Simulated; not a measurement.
A series of calculations on C₃H₄FNO

## 1. Relaxation

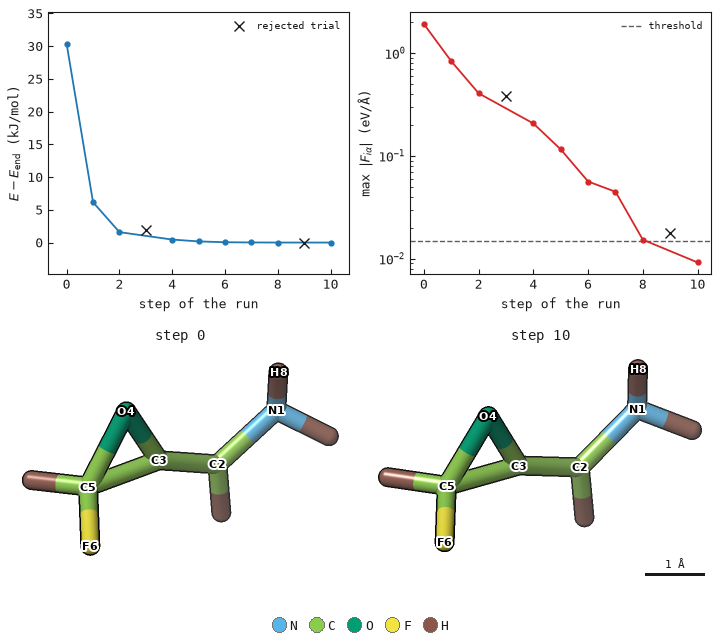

First and last geometry of a relaxation of C3H4FNO, with the history of the run. The picture is a stick view, seen at a tilt.

The run was meant to prepare an end point of a later path (inversion) calculation, from a guessed geometry; whether the relaxed structure still is that end point isn't judged here.

All numbers below come from RKS B3LYP/def2-SVP.

Input file:
```yaml
crystal:
  periodic: [false, false, false]
  atoms:
    - { symbol: "N", position_ang: [-0.8714, -1.6738, 0.6788] }
    - { symbol: C, position_ang: [-0.1507, -0.8798, -0.1842] }
    - { symbol: C, position_ang: [0.2372, 0.3607, -0.0094] }
    - { symbol: O, position_ang: [0.2402, 1.3318, 0.9094] }
    - { symbol: C, position_ang: [0.9525, 1.5129, -0.3637] }
    - { symbol: F, position_ang: [0.4034, 2.382, -1.2922] }
    - { symbol: H, position_ang: [-1.5497, -2.2392, 0.1918] }
    - { symbol: H, position_ang: [-1.3359, -1.0509, 1.3811] }
    - { symbol: H, position_ang: [0.1311, -1.3902, -1.0507] }
    - { symbol: H, position_ang: [2.0264, 1.5954, -0.2579] }
basis:
  gaussian: { orbitals: def2-SVP }
hamiltonian:
  xc: b3lyp
relax:
  f_tol: 0.015
  max_steps: 40
```

Launched with:
```bash
dft run input.yaml --threads 2 --pin off --max-ram 3072MiB --backend cpu --events-out ev --progress --plain --runs-dir out
```

> What do the curves and the structures tell?

It converged. The largest move after the best rigid fit is that of H9, 0.13 Å. Largest moves by element: H 0.13 Å, F 0.12 Å, C 0.11 Å, O 0.10 Å, N 0.05 Å. Among the contacts that change: C3–O4 1.337 → 1.399 Å, C2–H9 1.044 → 1.093 Å, O4–C5 1.470 → 1.423 Å, C5–F6 1.385 → 1.349 Å. Bond angles that change, for instance: C2–C3–C5 153.5° → 161.2°, C2–N1–H8 108.0° → 114.2°, O4–C3–C5 64.9° → 60.5°. Over 8 accepted moves (10 points after the start) the energy falls by 30.3 kJ/mol. The largest force component goes from 1.9 to 0.0092 eV/Å. The line search rejected the trial steps at points 3, 9 of the run, counted from 0.

## 2. Relaxation

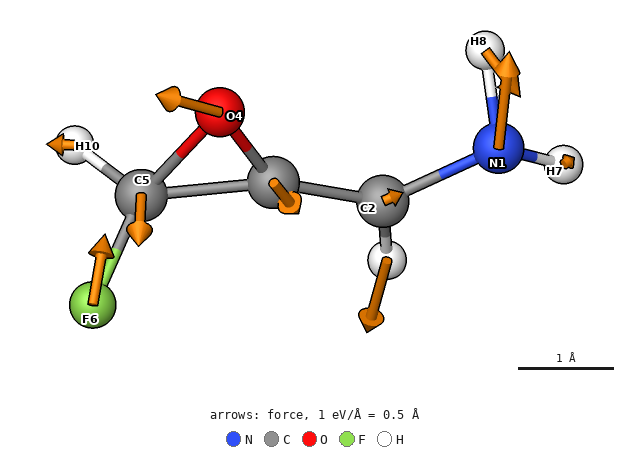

Starting geometry of C₃H₄FNO with the computed forces as orange arrows. Style: ball-and-stick. Shown at a tilt.

The run was meant to prepare an end point of a later path (inversion) calculation, from a guessed geometry; whether the relaxed structure still is that end point isn't judged here.

Level of theory: RKS B3LYP/def2-SVP.

Input file:
```yaml
crystal:
  periodic: [false, false, false]
  atoms:
    - { symbol: "N", position_ang: [-0.8714, -1.6738, 0.6788] }
    - { symbol: C, position_ang: [-0.1507, -0.8798, -0.1842] }
    - { symbol: C, position_ang: [0.2372, 0.3607, -0.0094] }
    - { symbol: O, position_ang: [0.2402, 1.3318, 0.9094] }
    - { symbol: C, position_ang: [0.9525, 1.5129, -0.3637] }
    - { symbol: F, position_ang: [0.4034, 2.382, -1.2922] }
    - { symbol: H, position_ang: [-0.87781, -2.6386, 0.38544] }
    - { symbol: H, position_ang: [-0.45541, -1.5743, 1.63486] }
    - { symbol: H, position_ang: [0.1311, -1.3902, -1.0507] }
    - { symbol: H, position_ang: [2.0264, 1.5954, -0.2579] }
basis:
  gaussian: { orbitals: def2-SVP }
hamiltonian:
  xc: b3lyp
relax:
  f_tol: 0.015
  max_steps: 40
```

Command:
```bash
dft run input.yaml --threads 2 --pin off --max-ram 3072MiB --backend cpu --events-out ev --progress --plain --runs-dir out
```

Is this structure relaxed? If not, where do the atoms go?

It isn't relaxed: the largest force vector, on N1, is 2.26 eV/Å. The final displacements have little in common with the starting forces (cosine between the two patterns 0.25). After 10 accepted moves (11 points after the start) the energy has fallen by 0.399 eV. Largest force component: 2.2 eV/Å at the start, 0.0077 eV/Å at the end. The line search rejected the trial step at point 4 of the run, counted from 0. The largest move after the best rigid fit is that of H8, 0.49 Å. By element the largest moves are H 0.49 Å, F 0.26 Å, C 0.20 Å, O 0.19 Å, N 0.05 Å. Near-neighbour distances that change, for instance: C3–O4 1.337 → 1.399 Å, C2–H9 1.044 → 1.093 Å, O4–C5 1.470 → 1.422 Å, C5–F6 1.385 → 1.349 Å. Among the angles between lasting bonds that change: C2–C3–C5 153.5° → 161.1°, C2–N1–H8 108.0° → 114.4°, O4–C3–C5 64.9° → 60.5°. Among other motions, torsion angles change about N1–C2 by about 30°.

## 3. Path

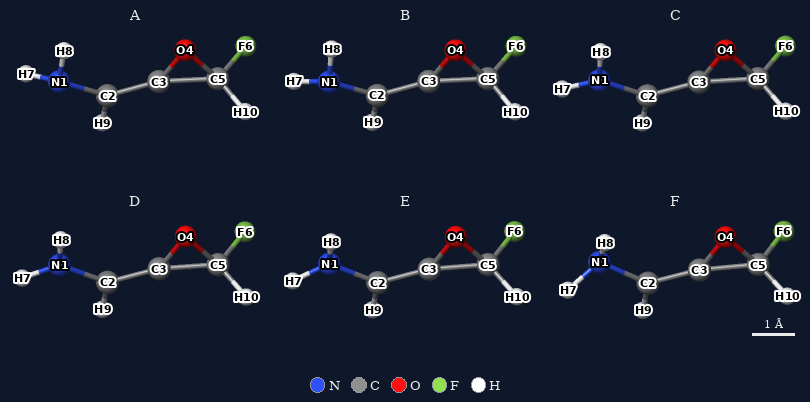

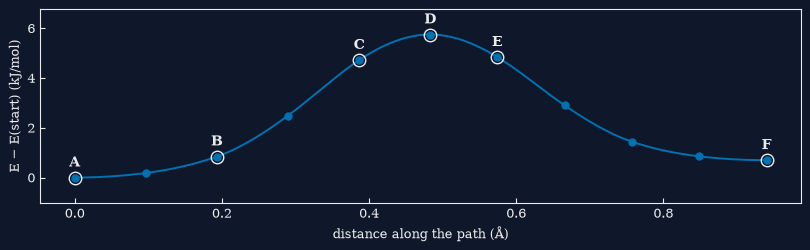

A nudged-elastic-band calculation for C3H4FNO. Images are numbered from 0 (start) to 10 (end). Frames A to F are images 0, 2, 4, 5, 6, 10. Style: ball-and-stick. Shown from a free direction.

Theory: RKS B3LYP/def2-SVP. Set-up: 9 movable images; climbing image; force threshold 0.05 eV/Å; iteration limit 60; starting path by image-dependent pair potential.

**Read off the barrier and say what moves.**

The highest point, image 5, lies 5.75 kJ/mol above the start and 5.05 kJ/mol above the end; the end is at +0.70 kJ/mol relative to the start. The motion is an umbrella inversion at N1. No bond forms or breaks between the ends. Among the angles between lasting bonds that change up to the highest image: H7–N1–H8 110.8° → 118.4°, C2–N1–H7 114.0° → 120.6°. The band converged in 5 iterations. The largest component of the band force went from 0.55 to 0.048 eV/Å. The climbing image converged on the top of the path. Its vibrational analysis gives one imaginary mode (457i cm⁻¹), as a transition state must have.

Cost: 3.5 min on 2 threads of Arm Neoverse N1 (shared host), peak memory 0.24 GiB.
